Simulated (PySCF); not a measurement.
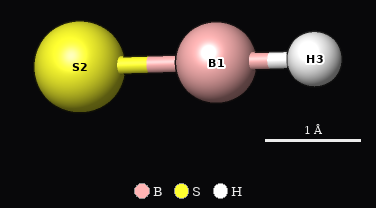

*The input geometry (ball-and-stick view, seen at a tilt; atoms are numbered from 1 in the order of the input).*

Bond lengths as drawn: B–H 1.14 Å and B–S 1.59 Å.

Polarizability calculation, with input and output: BHS

The run: polarizability calculation of BHS (hydrogen boron sulfide). Method and program: SVWN5/6-31G*, RKS (PySCF 2.14.0).

The geometry comes from this level: GFN2-xTB.

**The input (input.py)**
```python
import numpy
from pyscf import gto, dft
from pyscf.prop.polarizability import rks

mol = gto.M(
    atom='B -0.041030 -0.016100 0.142540; S 0.395320 0.146510 -1.379660; H -0.354300 -0.130410 1.237110',
    max_memory=1860,
    spin=0,
    basis='6-31g*',
    verbose=3,
)

myscf = dft.RKS(mol)
myscf.xc = 'svwn'
myscf.grids.level = 6
myscf.conv_tol = 1e-10
myscf.kernel()
if not myscf.converged:
    myscf = myscf.newton().run(myscf.mo_coeff, myscf.mo_occ)

e_tot = myscf.e_tot
print(f'total energy: {e_tot:.8f} hartree')
pol = rks.Polarizability(myscf)
alpha = pol.polarizability()
print('isotropic polarizability %.4f bohr^3' % (numpy.trace(alpha) / 3))
alpha_w = pol.polarizability_with_freq(freq=0.0774)
```

Command:
```bash
OMP_NUM_THREADS=1 python input.py
```

**The program's output**
```
converged SCF energy = -421.961584760913
total energy: -421.96158476 hartree
isotropic polarizability 24.2582 bohr^3
```

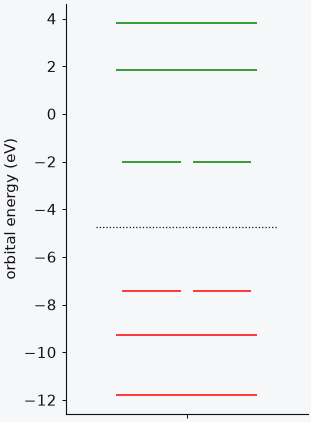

*Orbital energies near the frontier; the dotted line parts filled from empty levels, and levels within 0.02 eV of each other stand side by side.*

Highest filled −7.44 eV, lowest empty −2.01 eV, 5.43 eV apart.

**Summary**

```tsv
quantity	value
outcome	converged
total energy	−421.961585 hartree
basis functions	34
HOMO	−7.44 eV
LUMO	−2.01 eV
dipole moment	1.34 D
hardware	1 thread of Arm Neoverse V1, 24 GiB of memory available, shared host
wall time	62 s
peak memory	0.16 GiB
```
